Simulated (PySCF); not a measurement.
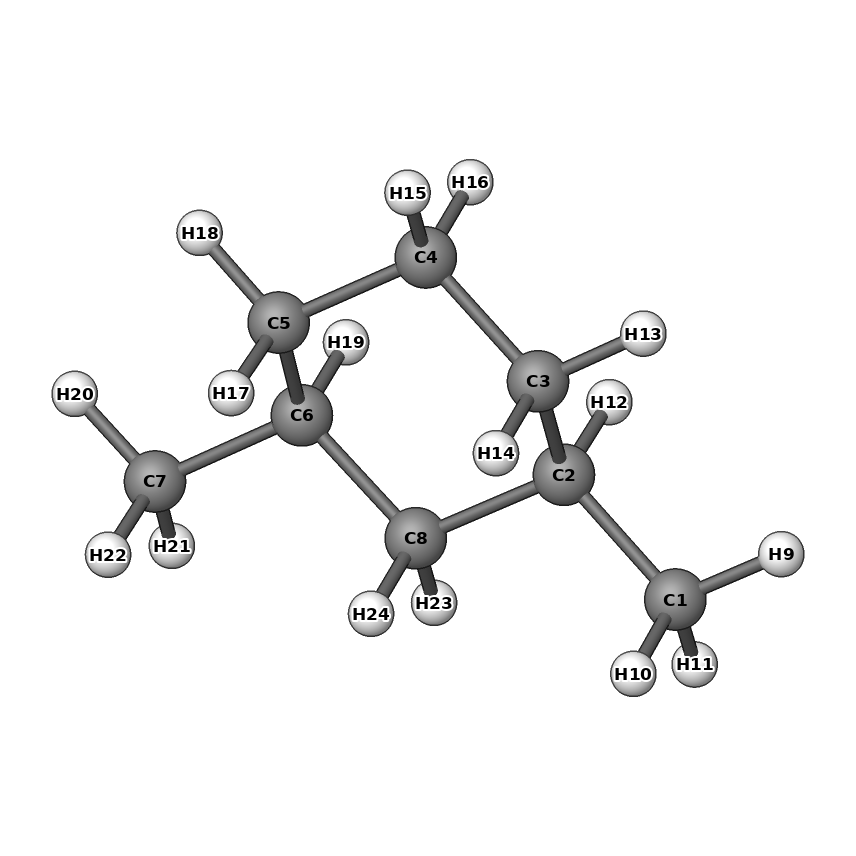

The questions are on isotropic NMR shieldings of the C atoms. Computed geometry: GFN2-xTB optimisation. No frequency run is at hand to confirm it as a minimum. Properties computed with GIAO PBE0/pcSseg-1 NMR shielding, non-relativistic, gas phase (PySCF 2.14.0).

List the isotropic NMR shieldings of the C atoms.

| atom | σ (ppm) |
| --- | --- |
| C1 | 161.4 |
| C2 | 150.2 |
| C3 | 148.4 |
| C4 | 156.3 |
| C5 | 148.3 |
| C6 | 150.2 |
| C7 | 161.4 |
| C8 | 139.5 |

Timing: the PBE0/pcSseg-1 NMR shielding run behind this (24 atoms in its input) needed 31 s of wall time on one thread (processor not recorded).
